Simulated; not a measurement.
# Single-point calculation of PH3O

- system: PH3O, SMILES O=[PH3]
- method: CCSD(T)/STO-3G, UHF

A bond length was changed on purpose from its optimised value.

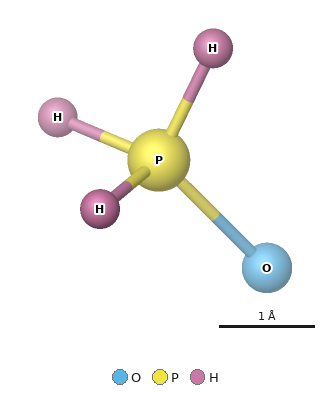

Figure 1. The input geometry (ball-and-stick view, seen at a tilt). Bond lengths as drawn: H–P 1.39 Å and O–P 1.82 Å.

### Results in brief

| quantity | value |
| --- | --- |
| outcome | converged |
| total energy | −412.450421 hartree |
| SCF energy | −412.349250 hartree |
| MP2 energy | −412.415307 hartree |
| CCSD energy | −412.448621 hartree |
| correlation energy | −0.101172 hartree |
| (T) correction | −0.001801 hartree |
| basis functions | 17 |
| T1 diagnostic | 0.025 |
| SCF solution under orbital rotations | stable |
| hardware | 1 thread of Arm Neoverse V1, 24 GiB of memory available, shared host |
| peak memory | 0.081 GiB |

### Input file
```yaml
crystal:
  periodic: [false, false, false]
  atoms:
    - symbol: O
      position_ang: [-1.712818, -0.406674, 0.660553]
    - symbol: P
      position_ang: [-0.058510, -0.014650, 0.022530]
    - symbol: H
      position_ang: [0.807060, 0.564860, 0.939400]
    - symbol: H
      position_ang: [0.663660, -1.098320, -0.454890]
    - symbol: H
      position_ang: [-0.030250, 0.876380, -1.039990]
basis:
  gaussian: {orbitals: STO-3G}
magnetization: {spin_polarized: true, initial_magnetization: 0}
correlation: {method: ccsd_t, frozen_orbitals: {H: 0, O: 1, P: 5}}
accuracy: high
scf: {omitted_lower_state_checks: [cluster_reference, increment]}
```

Launched with:
```bash
dft run job.yaml --threads 1 --pin off --max-ram 2610MiB --events-out events.jsonl --progress --plain --runs-dir runs
```

### Output
```
Functional definition: HF
  name "HF"
  exchange = exact_x
  correlation = 0
these checks for a lower state are left out or cut short: cluster_reference, increment
290 factors; integrals over basis functions are off by at most 2.6e-8 eV
mean field evaluation 1: about -11212.2418 eV, gradient 2.7e1 eV
mean field evaluation 2: about -11212.2712 eV, gradient 2.8e1 eV
mean field evaluation 4: about -11220.2207 eV, gradient 4.2e0 eV
mean field evaluation 8: about -11220.5947 eV, gradient 4.4e-2 eV
mean field evaluation 16: about -11220.3936 eV, gradient 1.5e0 eV
mean field evaluation 32: about -11219.8717 eV, gradient 5.3e0 eV
mean field -11220.59469734 eV, -412.3492495349 hartree, gradient 4.5e-9 eV, S^2 0.000000; 3 other end points of the search recorded, 0 dependent functions left out
6 core orbitals not correlated: weight in the atoms' cores, before any rotation towards them, 1.000 or more for the frozen orbitals, at most 0.000 for the correlated occupied ones
reference -11220.59469734 eV, -412.3492495349 hartree; 7, 7 occupied and 4, 4 virtual orbitals, 290 factors
second order -1.79750847 eV of doubles, -0.00000000 eV of singles
cycle   1  -2.29302609 eV  change   -5.0e-1 eV  update   7.6e-2
cycle   2  -2.59571640 eV  change   -3.0e-1 eV  update   3.7e-2
cycle   3  -2.68510365 eV  change   -8.9e-2 eV  update   2.3e-2
cycle   4  -2.70093363 eV  change   -1.6e-2 eV  update   1.0e-2
cycle   5  -2.70282444 eV  change   -1.9e-3 eV  update   2.3e-3
cycle   6  -2.70429027 eV  change   -1.5e-3 eV  update   9.1e-4
cycle   7  -2.70385245 eV  change    4.4e-4 eV  update   2.5e-4
cycle   8  -2.70394465 eV  change   -9.2e-5 eV  update   9.2e-5
cycle   9  -2.70405647 eV  change   -1.1e-4 eV  update   4.3e-5
cycle  10  -2.70402211 eV  change    3.4e-5 eV  update   1.7e-5
cycle  11  -2.70401858 eV  change    3.5e-6 eV  update   5.4e-6
cycle  12  -2.70402192 eV  change   -3.3e-6 eV  update   2.1e-6
cycle  13  -2.70402327 eV  change   -1.3e-6 eV  update   7.5e-7
cycle  14  -2.70402293 eV  change    3.4e-7 eV  update   3.0e-7
cycle  15  -2.70402256 eV  change    3.7e-7 eV  update   1.4e-7
cycle  16  -2.70402257 eV  change   -1.3e-8 eV  update   7.7e-8
cycle  17  -2.70402261 eV  change   -3.9e-8 eV  update   5.3e-8
cycle  18  -2.70402262 eV  change   -5.5e-9 eV  update   3.5e-8
cycle  19  -2.70402221 eV  change    4.1e-7 eV  update   1.1e-7
cycle  20  -2.70402201 eV  change    1.9e-7 eV  update   5.5e-8
cycle  21  -2.70402197 eV  change    4.3e-8 eV  update   2.1e-8
cycle  22  -2.70402197 eV  change    1.9e-9 eV  update   9.7e-9
cycle  23  -2.70402197 eV  change    1.4e-9 eV  update   4.6e-9
cycle  24  -2.70402197 eV  change    1.0e-9 eV  update   2.0e-9
cycle  25  -2.70402197 eV  change   4.2e-10 eV  update  8.6e-10
perturbative correction -0.04900560 eV, -0.0018009226 hartree
Total energy: -11223.34772491 eV, -412.4504214320 hartree
Checks for a lower state left out: cluster_reference, increment
```

The run behind this (5 atoms in its input) took 0.26 s of wall time on one thread of Arm Neoverse V1. The machine was shared, so the time is rough. The program was a development build.
